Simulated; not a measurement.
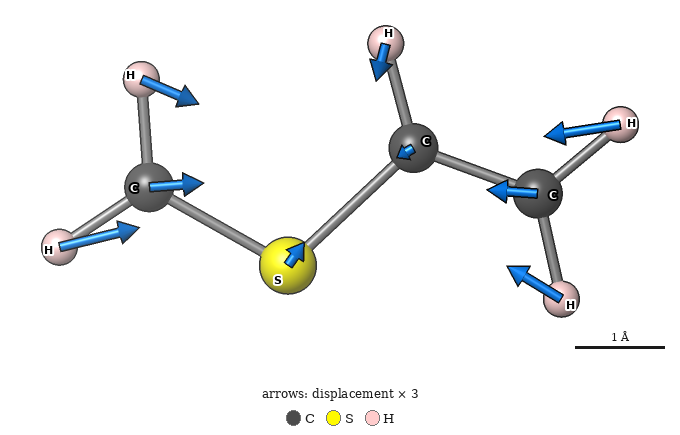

This is a relaxation of C3H5S (charge +1). The starting structure is drawn; blue arrows show the displacements, magnified 3 times. The two geometries are superimposed by the best rigid fit.

The picture is a ball-and-stick view, seen face on.



Theory: RKS PBE-D4/def2-SVP.

The input:
```yaml
crystal:
  periodic: [false, false, false]
  atoms:
    - {symbol: C, position_ang: [0.661751, 1.805623, -0.884556]}
    - {symbol: C, position_ang: [-0.152986, 0.683160, -0.335706]}
    - {symbol: S, position_ang: [0.817026, -0.822164, 0.405773]}
    - {symbol: C, position_ang: [-0.393052, -2.012425, 0.986760]}
    - {symbol: H, position_ang: [1.877419, 1.797740, -0.877441]}
    - {symbol: H, position_ang: [0.114692, 2.778335, -1.363536]}
    - {symbol: H, position_ang: [-1.366829, 0.647490, -0.321397]}
    - {symbol: H, position_ang: [-1.594439, -1.844178, 0.900909]}
    - {symbol: H, position_ang: [0.036418, -3.033581, 1.489194]}
basis:
  gaussian: {orbitals: def2-SVP}
total_charge: 1
hamiltonian: {xc: pbe, dispersion: d4}
relax: {f_tol: 0.03, max_steps: 250}
```

Run as
```bash
dft run in.yaml --threads 2 --pin off --events-out ev --progress --plain --max-ram 4352MiB
```

> Which element moves most?

Hydrogen: up to 0.31 Å, against 0.21 Å for carbon.

> What happened in the run?

The atom that moves furthest after the best rigid fit is H9 (0.31 Å). By element the largest moves are H 0.31 Å, C 0.21 Å, S 0.11 Å. Among the contacts that change: C2–S3 1.938 → 1.755 Å, S3–C4 1.794 → 1.630 Å, C1–C2 1.492 → 1.352 Å, C1–H5 1.216 → 1.103 Å. After 5 geometry steps the energy has fallen by 46.3 kcal/mol. The largest force component goes from 3.7 to 0.024 eV/Å. Cost: 7.5 s on 2 threads of Intel Xeon Platinum 8375C @ 2.90GHz, with other jobs on the host.
